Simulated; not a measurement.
# Mg3Sc: a trial structure relaxed

Where does Mg3Sc go from the start given, AlF3 type (R-3c, No. 167)?

Method: DFT PBE, scalar-relativistic, plane waves, PAW.

## Step 1: The system as given

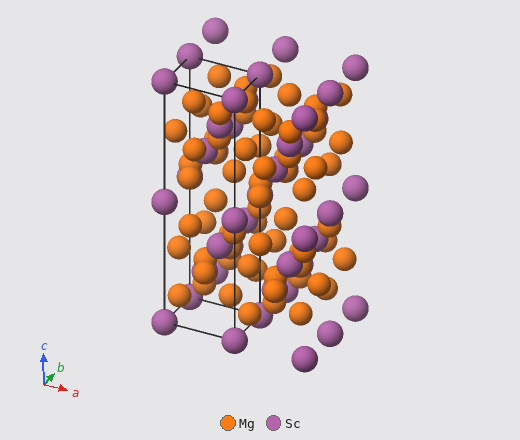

Start, viewed slightly off an axis; magnesium orange, scandium pink. 2×2×1 cells are drawn. Atoms on the faces are drawn again on the opposite ones. The cell drawn here is the conventional one.

Structure file:

```
Mg Sc
1.0
     3.20779    1.85202    5.39834
    -3.20779    1.85202    5.39834
     0.00000   -3.70404    5.39834
Mg Sc
6 2
Direct
  0.17750 0.32250 0.75000
  0.75000 0.17750 0.32250
  0.32250 0.75000 0.17750
  0.82250 0.67750 0.25000
  0.25000 0.82250 0.67750
  0.67750 0.25000 0.82250
  0.50000 0.50000 0.50000
  0.00000 0.00000 0.00000
```

## Step 2: Probe: one point at the start

input.yaml

```yaml
crystal:
  lattice:
    - [3.2077894449, 1.8520180994, 5.398336989]
    - [-3.2077894449, 1.8520180994, 5.398336989]
    - [0.0, -3.704036199, 5.398336989]
  atoms:
    - { symbol: Mg, position: [0.1775, 0.3225, 0.75] }
    - { symbol: Mg, position: [0.75, 0.1775, 0.3225] }
    - { symbol: Mg, position: [0.3225, 0.75, 0.1775] }
    - { symbol: Mg, position: [0.8225, 0.6775, 0.25] }
    - { symbol: Mg, position: [0.25, 0.8225, 0.6775] }
    - { symbol: Mg, position: [0.6775, 0.25, 0.8225] }
    - { symbol: Sc, position: [0.5, 0.5, 0.5] }
    - { symbol: Sc, position: [0.0, 0.0, 0.0] }
basis:
  ecutwfc: 420
kpoints:
  mp_grid: { grid: [3, 3, 3] }
hamiltonian:
  xc: pbe
scf:
  occupations: { method: gaussian, width: 0.1 }
  lower_state_search: "off"
output:
  forces: true
  stress: true
  eigenvalues: true
```

The run is started by

```sh
> dft run input.yaml --threads 1 --pin off --max-ram 2560MiB --backend cpu --events-out ev --progress --plain --runs-dir out
```

Output, shortened:

```text
[...]
SCF converged after 6 iterations
Free energy (F): -15797.082066 eV
[...]
E sigma→0 (E₀):  -15797.061713 eV
Entropy (-TS):   -0.040707 eV (-5.088 meV/atom)
Fermi energy:    5.672394 eV
[...]
--- Forces (eV/Å), atoms counted from 1 ---
  atom   1  Mg    -1.82191809    -0.00000000     0.00000000
  atom   2  Mg     0.91095904    -1.57782735    -0.00000000
  atom   3  Mg     0.91095904     1.57782735     0.00000000
  atom   4  Mg     1.82191809     0.00000000    -0.00000000
  atom   5  Mg    -0.91095904     1.57782735     0.00000000
  atom   6  Mg    -0.91095904    -1.57782735    -0.00000000
  atom   7  Sc     0.00000000     0.00000000     0.00000000
  atom   8  Sc     0.00000000    -0.00000000    -0.00000000
[...]
--- Stress (GPa, compression-positive) ---
       22.909913       0.000000      -0.000000
        0.000000      22.909913       0.000000
       -0.000000       0.000000      22.196428
  P = ⅓ Tr σ = 22.6721 GPa (226.721 kbar)
--- Band table (eV; the first three rows and the last of 6) ---
[...]
```

Run time: 1.9 s. Hardware: 1 thread of Intel Xeon 6975P-C (Granite Rapids), shared host; peak memory 0.47 GiB.

The probe gives pressure 22.7 GPa, largest force 1.82 eV/Å, gap on this mesh none (metal). Stress or forces are large, so a loose relaxation on a coarse mesh comes first.

## Step 3: Coarse relaxation

input.yaml: that of step 2 with these lines changed.

```diff
@@ -27 +27,6 @@
   eigenvalues: true
+relax:
+  adjacent_minimum: "off"
+  f_tol: 0.04
+  max_steps: 70
+  cell: { stress_tol: 0.4 }
```

The run is started by

```sh
> dft run input.yaml --threads 1 --pin off --max-ram 2560MiB --backend cpu --events-out ev --progress --plain --runs-dir out
```

Output:

```text
Warning: RAYON_NUM_THREADS=1 ignored (pool sized by the plan → 1); use --threads N
Engine: dft, x86_64-unknown-linux-gnu
Pseudopotentials: kind: paw
Pseudopotential: Mg, paw, valence charge 10, recommended cutoff 420 eV (normal), Mg.paw
Pseudopotential: Sc, paw, valence charge 11, recommended cutoff 420 eV (normal), Sc.paw
Functional definition: PBE
  parameter kappa = 0.804
  parameter beta = 0.06672455060314922
  exchange = pbe_x(kappa = kappa, mu = beta*pi^2/3)
  correlation = pbe_c(beta = beta)
Crystal: 8 atoms, lattice volume = 192.425 Å³
Basis set: ecut = 420 eV, 3763 PW (Γ), exchange–correlation on 90×90×90 points (8 copies of the dense FFT grid, shifted against one another)
Bands: 50, of which v1, the nominal top of the filled ones, is band 41 counted from 1 (40 counted from 0)
Symmetry: 12 space group operations
Space group: R-3c (ITA 167), of the structure as read, at distance tolerance 5.8e-5 Å
k-points: 6 of 27
Non-local potential: Mg, projectors of the file, l = 0: 3, l = 1: 2, l = 2: 1
Non-local potential: Sc, projectors of the file, l = 0: 3, l = 1: 2, l = 2: 3, l = 3: 1
PAW form: soft (Blöchl's): semilocal exchange-correlation on the pseudo side does not see the compensation charge
PAW one-centre angular grid: Mg, 110 points (default); XC on 64 Gauss nodes
PAW one-centre angular grid: Sc, 590 points (default); XC on 64 Gauss nodes
Initial density: superposition of atomic densities (neutral atoms: chi_scale 0, normalization atom), corrected by the library's trained network
Initial wavefunctions: pseudopotential atomic-orbital guess
Functional: x = pbe(κ = 0.804, μ = 0.2195149727645171), c = pbe(β = 0.06672455060314922)
SCF iter   1: F=—  HF=-15797.078784 eV  |F-HF|=—  |Δ(HF+E_count)|=         —  Δρ=4.92e-3  dr2=3.49e-2  ethr=1.77e-3  ⟨swp⟩=6.0  Hψ=1203  notcnv=0
preconditioner: auto → LDOS  [metal: Δε(μ)=0.079 eV  Ē_g=2.851 eV  σ=0.100 eV  W_gap=0.39  n_scr=52 (ndim 8)  ℏωp=11.4 eV  f_vac=0.046  D(μ)=8.18/eV (n_scr^D=64)  β→1.0]
SCF iter   2: F=—  HF=-15797.082234 eV  |F-HF|=—  |Δ(HF+E_count)|=   3.45e-3  Δρ=1.42e-3  dr2=4.50e-3  ethr=4.26e-5  ⟨swp⟩=2.0  Hψ=605  notcnv=0  defer=2
SCF iter   3: F=—  HF=-15797.082051 eV  |F-HF|=—  |Δ(HF+E_count)|=   1.82e-4  Δρ=4.95e-4  dr2=2.95e-4  ethr=5.49e-6  ⟨swp⟩=2.0  Hψ=512  notcnv=0  defer=2
SCF iter   4: F=—  HF=-15797.082035 eV  |F-HF|=—  |Δ(HF+E_count)|=   1.69e-5  Δρ=1.26e-4  dr2=2.06e-5  ethr=3.60e-7  ⟨swp⟩=2.0  Hψ=502  notcnv=0  defer=2
SCF iter   5: F=—  HF=-15797.082067 eV  |F-HF|=—  |Δ(HF+E_count)|=   3.22e-5  Δρ=3.94e-5  dr2=2.00e-6  ethr=2.52e-8  ⟨swp⟩=2.0  Hψ=381  notcnv=0  defer=2
SCF iter   6: F=-15797.082066 eV  HF=-15797.082066 eV  |F-HF|=2.53e-8  |Δ(HF+E_count)|=   2.31e-7  Δρ=6.95e-6  dr2=6.08e-8  ethr=1.22e-10  ⟨swp⟩=6.7  Hψ=1370  notcnv=0
SCF 1 converged in 6 iterations: F = -15797.082066 eV  dr2 = 6.08e-8
relax step   1: F+E_penalty+E_count = -15797.08206645 eV  Δ(F+E_penalty+E_count) = +0.000e0 eV  max|allowed force component| = 1.822e0 eV/Å  Δτ_max = 0.0000 Å  P = +22.672 GPa  Ω = 192.425 Å³  (6 SCF iters, dr2 threshold 1.00e-7 eV, accepted)
[... from here on, the SCF cycles and remarks between the steps are left out ...]
relax step   2: F+E_penalty+E_count = -15801.64668577 eV  Δ(F+E_penalty+E_count) = -4.565e0 eV  max|allowed force component| = 1.567e0 eV/Å  Δτ_max = 0.1370 Å  P = +12.485 GPa  Ω = 221.669 Å³  energy of the carried Pulay correction = -2.058e-3 eV  (7 SCF iters, dr2 threshold 8.00e-7 eV, accepted)
relax step   3: F+E_penalty+E_count = -15804.75262842 eV  Δ(F+E_penalty+E_count) = -3.106e0 eV  max|allowed force component| = 1.358e0 eV/Å  Δτ_max = 0.1938 Å  P = +6.316 GPa  Ω = 243.357 Å³  energy of the carried Pulay correction = -3.407e-3 eV  (7 SCF iters, dr2 threshold 8.00e-7 eV, accepted)
relax step   4: F+E_penalty+E_count = -15806.71698066 eV  Δ(F+E_penalty+E_count) = -1.964e0 eV  max|allowed force component| = 1.117e0 eV/Å  Δτ_max = 0.1929 Å  P = +2.448 GPa  Ω = 255.900 Å³  energy of the carried Pulay correction = -4.129e-3 eV  (8 SCF iters, dr2 threshold 8.00e-7 eV, accepted)
relax step   5: F+E_penalty+E_count = -15808.12688535 eV  Δ(F+E_penalty+E_count) = -1.410e0 eV  max|allowed force component| = 8.899e-1 eV/Å  Δτ_max = 0.1950 Å  P = -0.210 GPa  Ω = 259.634 Å³  energy of the carried Pulay correction = -4.336e-3 eV  (8 SCF iters, dr2 threshold 8.00e-7 eV, accepted)
relax step   6: F+E_penalty+E_count = -15809.32320581 eV  Δ(F+E_penalty+E_count) = -1.196e0 eV  max|allowed force component| = 6.509e-1 eV/Å  Δτ_max = 0.1950 Å  P = -1.985 GPa  Ω = 254.375 Å³  energy of the carried Pulay correction = -4.043e-3 eV  (7 SCF iters, dr2 threshold 8.00e-7 eV, accepted)
relax step   7: F+E_penalty+E_count = -15810.35101314 eV  Δ(F+E_penalty+E_count) = -1.028e0 eV  max|allowed force component| = 3.099e-1 eV/Å  Δτ_max = 0.1753 Å  P = -2.760 GPa  Ω = 241.799 Å³  energy of the carried Pulay correction = -3.315e-3 eV  (7 SCF iters, dr2 threshold 8.00e-7 eV, accepted)
relax step   8: F+E_penalty+E_count = -15811.02636142 eV  Δ(F+E_penalty+E_count) = -6.753e-1 eV  max|allowed force component| = 1.319e-1 eV/Å  Δτ_max = 0.0675 Å  P = -2.685 GPa  Ω = 230.612 Å³  energy of the carried Pulay correction = -2.631e-3 eV  (6 SCF iters, dr2 threshold 8.00e-7 eV, accepted)
relax step   9: F+E_penalty+E_count = -15811.65302679 eV  Δ(F+E_penalty+E_count) = -6.267e-1 eV  max|allowed force component| = 1.246e-1 eV/Å  Δτ_max = 0.0248 Å  P = -2.474 GPa  Ω = 220.373 Å³  energy of the carried Pulay correction = -1.973e-3 eV  (6 SCF iters, dr2 threshold 8.00e-7 eV, accepted)
relax step  10: F+E_penalty+E_count = -15812.27861870 eV  Δ(F+E_penalty+E_count) = -6.256e-1 eV  max|allowed force component| = 1.121e-1 eV/Å  Δτ_max = 0.0237 Å  P = -2.062 GPa  Ω = 210.368 Å³  energy of the carried Pulay correction = -1.298e-3 eV  (6 SCF iters, dr2 threshold 8.00e-7 eV, accepted)
relax step  11: F+E_penalty+E_count = -15812.84827126 eV  Δ(F+E_penalty+E_count) = -5.697e-1 eV  max|allowed force component| = 8.226e-2 eV/Å  Δτ_max = 0.0202 Å  P = -1.219 GPa  Ω = 200.201 Å³  energy of the carried Pulay correction = -5.770e-4 eV  (6 SCF iters, dr2 threshold 8.00e-7 eV, accepted)
relax step  12: F+E_penalty+E_count = -15813.29584586 eV  Δ(F+E_penalty+E_count) = -4.476e-1 eV  max|allowed force component| = 2.120e-1 eV/Å  Δτ_max = 0.0102 Å  P = -0.663 GPa  Ω = 193.871 Å³  energy of the carried Pulay correction = -1.090e-4 eV  (6 SCF iters, dr2 threshold 8.00e-7 eV, accepted)
relax step  13: F+E_penalty+E_count = -15813.58532346 eV  Δ(F+E_penalty+E_count) = -2.895e-1 eV  max|allowed force component| = 1.088e-1 eV/Å  Δτ_max = 0.0290 Å  P = +0.615 GPa  Ω = 185.763 Å³  energy of the carried Pulay correction = +5.132e-4 eV  (6 SCF iters, dr2 threshold 8.00e-7 eV, accepted)
relax step  14: F+E_penalty+E_count = -15812.73071210 eV  Δ(F+E_penalty+E_count) = +8.546e-1 eV  max|allowed force component| = 1.634e0 eV/Å  Δτ_max = 0.1945 Å  P = +2.615 GPa  Ω = 185.158 Å³  energy of the carried Pulay correction = +5.607e-4 eV  (7 SCF iters, dr2 threshold 8.00e-7 eV, rejected (line search))
relax step  15: F+E_penalty+E_count = -15813.62910702 eV  Δ(F+E_penalty+E_count) = -4.378e-2 eV  max|allowed force component| = 1.754e-2 eV/Å  Δτ_max = 0.0158 Å  P = -0.107 GPa  Ω = 188.101 Å³  energy of the carried Pulay correction = +3.310e-4 eV  (8 SCF iters, accepted)
relax step  16: F+E_penalty+E_count = -15813.63287068 eV  Δ(F+E_penalty+E_count) = -3.764e-3 eV  max|allowed force component| = 1.748e-2 eV/Å  Δτ_max = 0.0012 Å  P = -0.105 GPa  Ω = 188.270 Å³  energy of the carried Pulay correction = +3.180e-4 eV  (6 SCF iters, dr2 threshold 4.17e-7 eV, accepted)
relax step  17: F+E_penalty+E_count = -15813.68109255 eV  Δ(F+E_penalty+E_count) = -4.822e-2 eV  max|allowed force component| = 1.724e-2 eV/Å  Δτ_max = 0.0000 Å  P = +0.341 GPa  Ω = 188.270 Å³  stress off target by 5.58e-1 GPa  SCF on the basis re-selected at this cell (its energy is not comparable with the rows above)  (6 SCF iters)
relax step  18: F+E_penalty+E_count = -15813.68571768 eV  Δ(F+E_penalty+E_count) = -4.625e-3 eV  max|allowed force component| = 1.975e-3 eV/Å  Δτ_max = 0.0028 Å  P = +0.047 GPa  Ω = 189.744 Å³  energy of the carried Pulay correction = -8.051e-5 eV  (6 SCF iters, dr2 threshold 7.79e-7 eV, accepted)
relax step  19: F+E_penalty+E_count = -15813.68580619 eV  Δ(F+E_penalty+E_count) = -8.851e-5 eV  max|allowed force component| = 1.978e-3 eV/Å  Δτ_max = 0.0000 Å  P = +0.047 GPa  Ω = 189.744 Å³  stress off target by 8.02e-2 GPa  SCF on the basis re-selected at this cell (its energy is not comparable with the rows above)  (7 SCF iters)
basis re-selected at this cell: Δ(F+E_penalty+E_count) = -8.851e-5 eV, ΔP = -0.000 GPa vs the last step (what re-selecting the basis moved, of the pressure what is left beyond the Pulay correction that the steps carried, after the strain that the cell walked since its last selection, with what the two solves' SCF thresholds leave and, on support functions, any second-order correction that the steps lacked; it is no measure of the basis error at this ecutwfc). This SCF's stress stands 8.02e-2 GPa from its target on what of the cell is left free (relax.cell.stress_tol is 4.00e-1 GPa) and its largest allowed force component is 1.98e-3 eV/Å (relax.f_tol is 4.00e-2 eV/Å): within both
SCF converged after 7 iterations
Free energy (F): -15813.685806 eV
Harris-Foulkes:  -15813.685806 eV  (|F-HF|=0.00e0)
Internal energy: -15813.656485 eV  (E = F + TS)
E sigma→0 (E₀):  -15813.671146 eV
Entropy (-TS):   -0.029321 eV (-3.665 meV/atom)
Fermi energy:    6.477302 eV
--- Per-component energies (eV) ---
  E_band       = -2493.685983
  E_kinetic    = 968.006611
  E_local      = -11510.210682  (includes V_loc(G=0)·N_el)
  E_nonlocal   = 741.785395
  E_hartree    = 4091.729067
  E_xc         = -377.945675
  E_vxc        = -476.598163  (∫ρ·V_xc dr)
  E_paw        = -3665.403195  (= ΣΔE_a)
  E_vpaw       = -400.127279  (= ΣTr[D̂ρ^β])
  E_aug_tail   = 0.000003  (compensation charges beyond the density's cutoff)
  E_ewald      = -6061.618009
  E_smearing   = -0.029321  (= −TS)
  E_closure    = -0.000000  (closes the sum)
  Σ components = -15813.685806   (vs F -15813.685806, Δ=0.00e0)
--- Forces (eV/Å), atoms counted from 1 ---
  atom   1  Mg    -0.00197754     0.00000000     0.00000000
  atom   2  Mg     0.00098877    -0.00171260    -0.00000000
  atom   3  Mg     0.00098877     0.00171260     0.00000000
  atom   4  Mg     0.00197754    -0.00000000     0.00000000
  atom   5  Mg    -0.00098877     0.00171260     0.00000000
  atom   6  Mg    -0.00098877    -0.00171260    -0.00000000
  atom   7  Sc    -0.00000000     0.00000000    -0.00000000
  atom   8  Sc    -0.00000000    -0.00000000     0.00000000
  max |Σ_I F_I| component: 2.31e-18 eV/Å
--- Stress (GPa, compression-positive) ---
        0.080179      -0.000000      -0.000000
       -0.000000       0.080179       0.000000
       -0.000000       0.000000      -0.019911
  P = ⅓ Tr σ = 0.0468 GPa (0.468 kbar)
--- Band table (eV; the first three rows and the last of 6) ---
  k-point 0: bands = ["-69.2357", "-69.2342", "-69.2342", "-69.2318", "-69.2307", "-69.2307", "-43.6902", "-43.6900", "-36.0283", "-36.0283", "-36.0222", "-35.9966", "-35.9966", "-35.9896", "-35.9890", "-35.9833", "-35.9816", "-35.9803", "-35.9803", "-35.9724", "-35.9724", "-35.9722", "-35.9711", "-35.9711", "-35.9692", "-35.9692", "-22.3383", "-22.3383", "-22.3352", "-22.3352", "-22.2625", "-22.2615", "0.0034", "3.7031", "3.7031", "4.2299", "4.8781", "4.8781", "5.3042", "6.0207", "6.0207", "6.3295", "6.8179", "6.8179", "7.2982", "7.8154", "7.8154", "8.0431", "8.3387", "8.3387"]
[... 3 lines left out ...]
--- Relaxed structure (17 steps of the walk, 16 accepted, 2 SCFs on fresh bases) ---
  F+E_penalty+E_count = -15813.68580619 eV   max|allowed force component| = 1.978e-3 eV/Å   (the final SCF, on the basis selected at the relaxed cell)
  cell:  # Å, volume = 189.7444 Å³
    - [3.8426472437453114, 2.218553420554224, 3.709515706663135]
    - [-3.8426472437453114, 2.218553420554224, 3.709515706663135]
    - [1.223336193944711e-32, -4.4371068411771635, 3.7095157066220374]
  atoms:
    - { symbol: Mg, position: [-0.019486146308701546, 0.5194861463087017, 0.75] }
    - { symbol: Mg, position: [0.7500000000000002, -0.019486146308701657, 0.5194861463087015] }
    - { symbol: Mg, position: [0.5194861463087015, 0.75, -0.01948614630870149] }
    - { symbol: Mg, position: [1.0194861463087015, 0.4805138536912984, 0.2499999999999999] }
    - { symbol: Mg, position: [0.24999999999999983, 1.0194861463087017, 0.4805138536912984] }
    - { symbol: Mg, position: [0.48051385369129845, 0.25000000000000006, 1.0194861463087015] }
    - { symbol: Sc, position: [0.5000000000000001, 0.5000000000000001, 0.5] }
    - { symbol: Sc, position: [4.676076300236067e-19, -6.139617845514202e-19, 1.463541545278669e-19] }
```

Wall time 36 s (1 thread of Intel Xeon 6975P-C (Granite Rapids), shared host); peak memory 0.5 GiB.

The steps of the relaxation:

```csv
step,energy from step 1 (eV/cell),largest force component (eV/Å),pressure (GPa),volume (Å³)
1,0.0000,1.8219,22.67,192.43
2,-4.5646,1.5670,12.49,221.67
3,-7.6706,1.3577,6.32,243.36
4,-9.6349,1.1167,2.45,255.90
5,-11.0448,0.8899,-0.21,259.63
6,-12.2411,0.6509,-1.98,254.38
7,-13.2689,0.3099,-2.76,241.80
8,-13.9443,0.1319,-2.69,230.61
9,-14.5710,0.1246,-2.47,220.37
10,-15.1966,0.1121,-2.06,210.37
11,-15.7662,0.0823,-1.22,200.20
12,-16.2138,0.2120,-0.66,193.87
13,-16.5033,0.1088,0.62,185.76
14,-15.6486,1.6336,2.61,185.16
15,-16.5470,0.0175,-0.11,188.10
16,-16.5508,0.0175,-0.10,188.27
17,-16.5990,0.0172,0.34,188.27
18,-16.6037,0.0020,0.05,189.74
19,-16.6037,0.0020,0.05,189.74
```

Step 1 is the start. Steps 17, 19 each repeat the geometry before them on a plane-wave basis chosen anew, so the energy can jump there without any move. Step 14 was tried and not accepted.

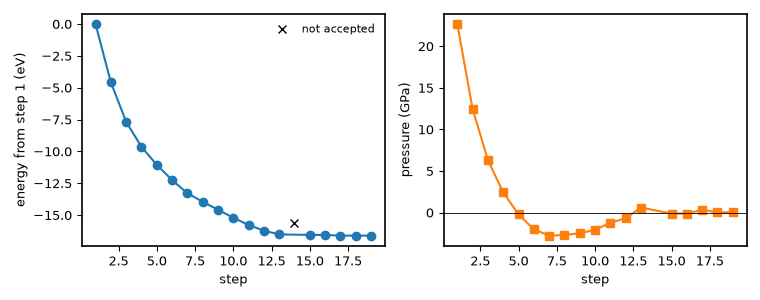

Energy and pressure along the relaxation.

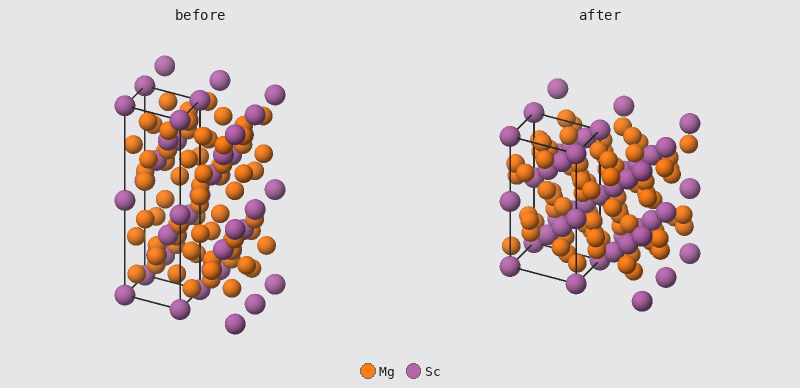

The structure before (left) and after (right) the relaxation, drawn at the same scale.

Lengths and angles in the start's conventional setting:

|  | before | after | change |
| --- | --- | --- | --- |
| a (Å) | 6.416 | 7.685 | +19.8 % |
| b (Å) | 6.416 | 7.685 | +19.8 % |
| c (Å) | 16.195 | 11.129 | -31.3 % |
| volume (Å³/atom) | 24.05 | 23.72 | -1.4 % |
| shortest distance (Å) | 2.338 | 2.907 | +24.3 % |
| space group (0.01 Å) | R-3c | R-3c | same |

Forces and stress were held to the start's 12 operations: a distortion of lower symmetry was not tested.

(Continued in part 2 of 2.)
